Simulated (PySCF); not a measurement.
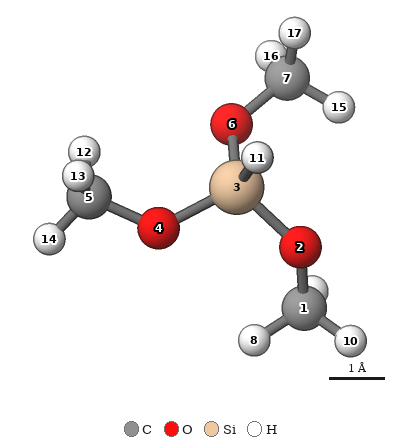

Figure 1. The structure as given in the input (ball-and-stick view, seen at a tilt; atoms are numbered from 1 in the order of the input).

Run report: C₃H₁₀O₃Si, NMR shielding calculation

The run: NMR shielding calculation of C₃H₁₀O₃Si (trimethoxysilane), SMILES CO[SiH](OC)OC. Method and program: GIAO PBE0/pcSseg-1 NMR shielding, non-relativistic, gas phase (PySCF 2.14.0).

Some settings of this run were made unusual or wrong on purpose. The geometry comes from this level: GFN2-xTB. Figures and captions count atoms from 1; the log counts them from 0 in places.

## The input
```
{"job": {"kind": "nmr", "xc": "PBE0", "basis": "pcSseg-1", "pop": false, "scf": {"guess": "random", "max_cycle": 55}}, "charge": 0, "multiplicity": 1}
C     -1.605570    -1.977257     0.516630
O     -1.152746    -1.055583    -0.437618
Si     0.110964    -0.048418    -0.413377
O      1.370183    -0.808470     0.256929
C      2.634759    -0.284882     0.548159
O     -0.083919     1.309334     0.467965
C     -1.109658     2.254724     0.361413
H     -0.780009    -2.589339     0.882036
H     -2.067009    -1.463313     1.363836
H     -2.348566    -2.614162     0.034233
H      0.242799     0.230878    -1.833970
H      2.550743     0.660618     1.085798
H      3.195753    -0.118541    -0.374203
H      3.163238    -1.012853     1.165118
H     -2.077600     1.770806     0.215635
H     -1.127403     2.836426     1.284453
H     -0.922958     2.922061    -0.483486
```

The first line tells a small driver script what to run in PySCF; the rest is the geometry in Å.

Run as:
```bash
OMP_NUM_THREADS=1 python <driver script> task.json out
```

## The program's output
```
start from random orthonormal orbitals
final grid: 132896 points
cycle   1  E = -498.7915801492  dE = -3.398e+02  |g| = 2.620e+01  |ddm| = 9.983e+01
cycle   2  E = -419.0427631622  dE =  7.975e+01  |g| = 1.425e+01  |ddm| = 3.760e+01
cycle   3  E = -519.8431118656  dE = -1.008e+02  |g| = 1.928e+01  |ddm| = 3.723e+01
cycle   4  E = -539.3442716514  dE = -1.950e+01  |g| = 1.697e+01  |ddm| = 5.407e+00
cycle   5  E = -550.4029581440  dE = -1.106e+01  |g| = 1.626e+01  |ddm| = 8.373e+00
cycle   6  E = -556.1213538099  dE = -5.718e+00  |g| = 1.582e+01  |ddm| = 3.276e+00
cycle   7  E = -559.4224940769  dE = -3.301e+00  |g| = 1.570e+01  |ddm| = 2.478e+00
cycle   8  E = -560.4853119718  dE = -1.063e+00  |g| = 1.557e+01  |ddm| = 1.891e+00
cycle   9  E = -561.4774538542  dE = -9.921e-01  |g| = 1.557e+01  |ddm| = 1.820e+00
cycle  10  E = -558.9771396855  dE =  2.500e+00  |g| = 1.555e+01  |ddm| = 1.371e+00
cycle  11  E = -422.3040185422  dE =  1.367e+02  |g| = 1.407e+01  |ddm| = 3.442e+01
cycle  12  E = -573.8361445093  dE = -1.515e+02  |g| = 1.441e+01  |ddm| = 3.347e+01
cycle  13  E = -578.2783692756  dE = -4.442e+00  |g| = 1.366e+01  |ddm| = 1.904e+00
cycle  14  E = -584.2354764560  dE = -5.957e+00  |g| = 1.314e+01  |ddm| = 5.523e+00
cycle  15  E = -589.1363818435  dE = -4.901e+00  |g| = 1.252e+01  |ddm| = 4.127e+00
cycle  16  E = -590.7550856528  dE = -1.619e+00  |g| = 1.201e+01  |ddm| = 4.006e+00
cycle  17  E = -605.3927215045  dE = -1.464e+01  |g| = 1.045e+01  |ddm| = 5.789e+00
cycle  18  E = -607.9855551964  dE = -2.593e+00  |g| = 8.818e+00  |ddm| = 4.713e+00
cycle  19  E = -607.1604123560  dE =  8.251e-01  |g| = 8.304e+00  |ddm| = 8.906e+00
cycle  20  E = -566.4353192355  dE =  4.073e+01  |g| = 1.172e+01  |ddm| = 2.990e+01
cycle  21  E = -630.6174823757  dE = -6.418e+01  |g| = 3.621e+00  |ddm| = 2.698e+01
cycle  22  E = -633.5638901700  dE = -2.946e+00  |g| = 2.566e+00  |ddm| = 6.685e+00
cycle  23  E = -634.9296097511  dE = -1.366e+00  |g| = 6.865e-01  |ddm| = 2.638e+00
cycle  24  E = -635.0037279160  dE = -7.412e-02  |g| = 4.193e-01  |ddm| = 6.766e-01
cycle  25  E = -635.0339365554  dE = -3.021e-02  |g| = 1.381e-01  |ddm| = 3.432e-01
cycle  26  E = -635.0374029375  dE = -3.466e-03  |g| = 3.340e-02  |ddm| = 9.445e-02
cycle  27  E = -635.0376199651  dE = -2.170e-04  |g| = 7.990e-03  |ddm| = 2.185e-02
cycle  28  E = -635.0376348170  dE = -1.485e-05  |g| = 3.669e-03  |ddm| = 1.081e-02
cycle  29  E = -635.0376370451  dE = -2.228e-06  |g| = 1.171e-03  |ddm| = 2.843e-03
cycle  30  E = -635.0376372814  dE = -2.364e-07  |g| = 2.421e-04  |ddm| = 9.104e-04
cycle  31  E = -635.0376372920  dE = -1.054e-08  |g| = 5.941e-05  |ddm| = 1.803e-04
cycle  32  E = -635.0376372927  dE = -7.005e-10  |g| = 1.582e-05  |ddm| = 4.627e-05
converged SCF energy = -635.0376372927

GIAO shielding tensors (ppm)
atom      isotropic    diamagn.    paramagn.     s11        s22        s33       span
  0 C      135.095     243.216    -108.121    108.645    111.730    184.910     76.265
  1 O      309.177     399.934     -90.757    271.843    320.427    335.259     63.416
  2 Si     414.401     885.009    -470.608    402.718    411.155    429.330     26.612
  3 O      315.403     401.121     -85.717    254.075    333.202    358.933    104.858
  4 C      134.741     242.409    -107.668    108.446    110.640    185.138     76.692
  5 O      304.074     402.240     -98.166    235.832    322.589    353.801    117.968
  6 C      135.341     242.497    -107.156    108.133    112.663    185.227     77.094
  7 H       27.728      29.868      -2.140     22.888     26.503     33.792     10.904
  8 H       27.912      29.991      -2.080     23.244     26.006     34.485     11.241
  9 H       27.902      27.981      -0.079     23.490     25.580     34.636     11.146
 10 H       27.615      32.991      -5.376     24.091     25.140     33.614      9.524
 11 H       27.842      29.845      -2.002     22.840     26.866     33.821     10.981
 12 H       27.997      28.679      -0.682     23.678     25.508     34.805     11.127
 13 H       27.895      28.037      -0.142     23.490     25.610     34.584     11.093
 14 H       27.850      29.811      -1.961     22.922     26.536     34.093     11.171
 15 H       27.797      28.274      -0.477     23.488     25.453     34.451     10.963
 16 H       27.892      28.711      -0.819     23.434     25.573     34.669     11.235
```

## Outcome

- outcome: converged
- total energy: −635.037637 hartree
- HOMO: −8.12 eV
- LUMO: 1.50 eV
- dipole moment: 1.22 D
- isotropic shielding, C: 134.7 to 135.3 ppm
- isotropic shielding, O: 304.1 to 315.4 ppm
- isotropic shielding, Si: 414.4 ppm
- isotropic shielding, H: 27.6 to 28.0 ppm
- hardware: 1 CPU thread, shared host
- wall time: 43 s
- peak memory: 0.87 GiB

Some settings of this run were drawn to be unusual or wrong. It converged; results that depend on the unusual settings are not reference values.

Hardware used: one thread of Arm Neoverse V1. The machine was shared with other jobs.
